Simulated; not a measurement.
# Calculations on Si$_{32}$C$_{31}$Cr

Part 1: Relaxation

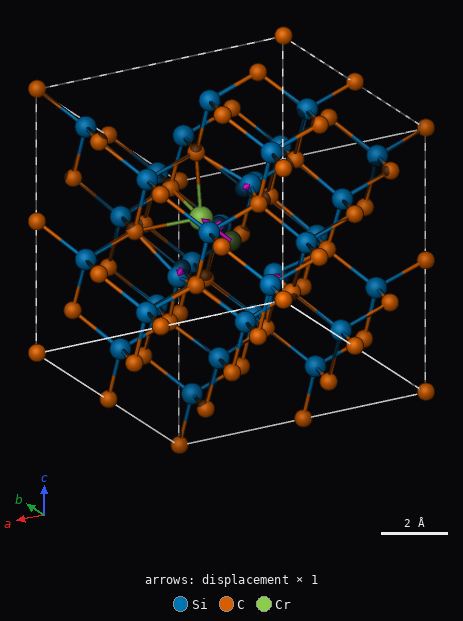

This is a relaxation of a defect cell of composition Si₃₂C₃₁Cr (cell charge +1). The starting structure is drawn faded, the final one solid; purple arrows show the displacements, at their true length.

The picture is a ball-and-stick view of the cell of the calculation (origin shifted), seen from a free direction.

Computed with DFT, PBEsol, PAW, plane waves. (plane-wave cutoff 420 eV; k-point mesh 1 × 1 × 1; mesh shifted by (0.25, 0.25, 0.25); collinear spin; atoms relaxed in a fixed cell; force threshold 0.03 eV/Å; at most 80 steps)

Q: Which element moves most?

A: Chromium: up to 1.15 Å, against 0.37 Å for silicon.

Q: Describe the change and its energy.

A: The Cr atom moves most: 1.15 Å along [1 1 1]. Largest moves by element: Cr 1.15 Å, Si 0.37 Å, C 0.15 Å. The cell stays as it was. Among the contacts that change: Cr–Si 1.889 → 2.808 Å, C–Cr 3.114 → 2.217 Å, C–Cr 3.112 → 2.248 Å, Si–Si 3.043 → 3.601 Å. New bonds form, among them: C–Cr (3.10 → 2.22 Å), C–Cr (3.11 → 2.22 Å), C–Cr (3.11 → 2.25 Å). Bond angles that change, for instance: C–Si–C 108.8° → 122.7°, C–Si–C 107.7° → 120.6°, Si–C–Si 111.8° → 100.3°. After 13 geometry steps the energy has fallen by 8.807 eV per cell of the calculation. The largest force component goes from 7.4 to 0.018 eV/Å.

Limits of the set-up: the cell is charged, on a uniform background, and energies carry no finite-size correction.

Part 2: Relaxation

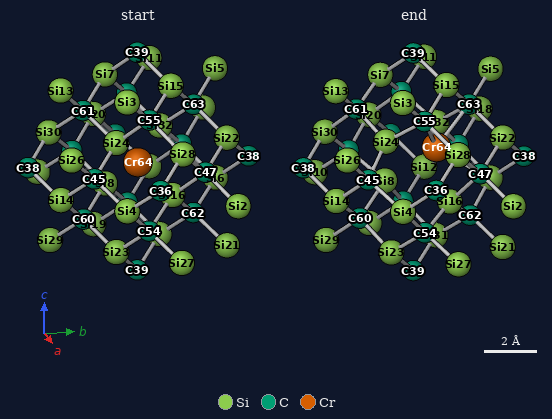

The structure of a defect cell of composition Si32C31Cr before (left) and after (right) a relaxation, at one scale.

The picture is a ball-and-stick view of the atoms within 5.0 Å of the atom that moves most (axes of the cell of the calculation (origin shifted)), seen slightly off an axis.

All numbers below come from DFT, PBEsol, PAW, plane waves. (plane-wave cutoff 420 eV; k-point mesh 1 × 1 × 1; mesh shifted by (0.25, 0.25, 0.25); no spin polarisation; atoms relaxed in a fixed cell; force threshold 0.03 eV/Å; at most 80 steps)

Summarise the run.

The atom that moves furthest is the Cr atom (1.28 Å along [1 1 1]). Largest moves by element: Cr 1.28 Å, Si 0.31 Å, C 0.13 Å. The cell stays as it was. Near-neighbour distances that change, for instance: Cr–Si 1.889 → 2.929 Å, C–Cr 3.114 → 2.175 Å, Si–Si 3.043 → 3.552 Å, Cr–Si 1.856 → 2.174 Å. New bonds form, among them: C–Cr (3.10 → 2.17 Å), C–Cr (3.11 → 2.17 Å), C–Cr (3.11 → 2.18 Å). Among the angles between lasting bonds that change: C–Si–C 107.7° → 119.3°, C–Si–C 108.8° → 119.8°, Si–C–Si 111.8° → 102.0°. Over 12 geometry steps the energy falls by 7.964 eV per cell of the calculation. The largest force component goes from 6.4 to 0.016 eV/Å.

Limits of the set-up: an element that often carries a moment was run without spin polarisation.

Part 3: Defect

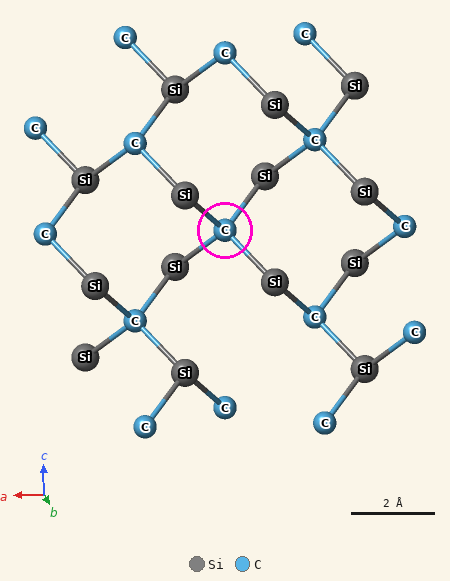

Perfect SiC. Style: ball-and-stick. Shown: the atoms within 5.4 Å of one point, in a slice 3.4 Å thick across the line of sight, from a free direction.

The calculation used DFT, PBEsol, PAW, plane waves. (plane-wave cutoff 420 eV; k-point mesh 1 × 1 × 1; mesh shifted by (0.25, 0.25, 0.25); collinear spin) Fermi-Dirac smearing of 0.01 eV. The axes drawn are those of the host's conventional cell.

A carbon atom is replaced by chromium at the ringed place, in charge state 0. The supercell has 64 sites, and the atoms are relaxed at the host's cell.

How do the neighbours respond?

In the host the C atom has 4 Si at 1.89 Å; the Cr atom ends with 3 Si at 2.17 Å, 3 C at 2.20 Å. Of the host's atoms, a silicon atom moves furthest from its site, by 0.29 Å. The Cr atom itself moves 1.25 Å from where it was put. The cell's net moment is 2.00 μB.

The relaxed defect, seen from the same direction:

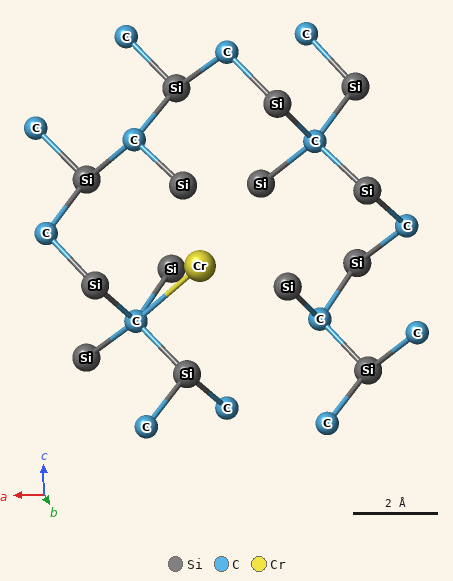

Time and hardware: 3 timed runs behind this (PBEsol relaxation; inputs of 64 atoms) needed 13 s to 1.7 min of wall time each, on 7 to 8 threads of Arm Neoverse V2, plus one NVIDIA GB200 GPU for one of the runs. Launch command of the longest: `dft run in.yaml --threads 7 --pin off --max-ram 13300MiB --runs-dir r --events-out ev --progress --plain`. The machines were shared, and the program was a development build.
